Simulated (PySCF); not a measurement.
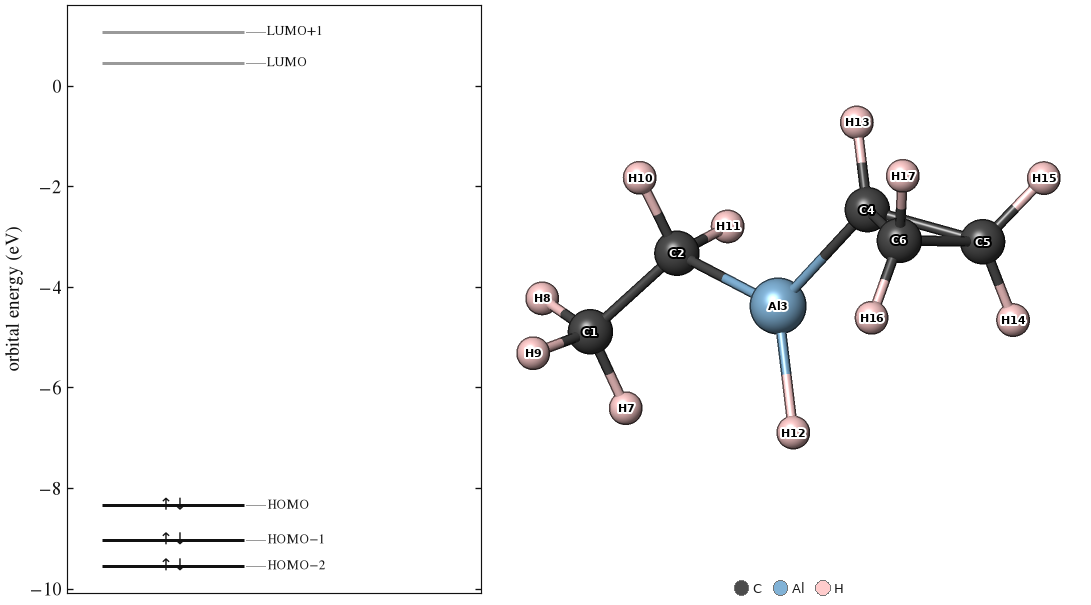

C₅H₁₁Al, SMILES C[CH2][AlH][CH]1CC1, singlet. Kohn-Sham orbital energies near the frontier, CAM-B3LYP/def2-SVPD (IEF-PCM methanol) in PySCF 2.14.0, at a PBE0-D3(BJ)/def2-SVP geometry (no frequency check); empty levels in grey, levels within 0.03 eV side by side.

Where do the frontier orbitals lie?

HOMO at −8.35 eV, LUMO at 0.46 eV, 8.80 eV apart.

How far below the HOMO does the next level lie?

0.69 eV.

Caveats: one conformer of a flexible molecule; empty levels above zero depend strongly on the basis.

Cost: the TDDFT CAM-B3LYP/def2-SVPD run behind this (17 atoms in its input) took 88 s on one thread of Intel Xeon at 2.5 GHz, with a peak memory of 1.1 GiB. The host was shared, so the time is rough.
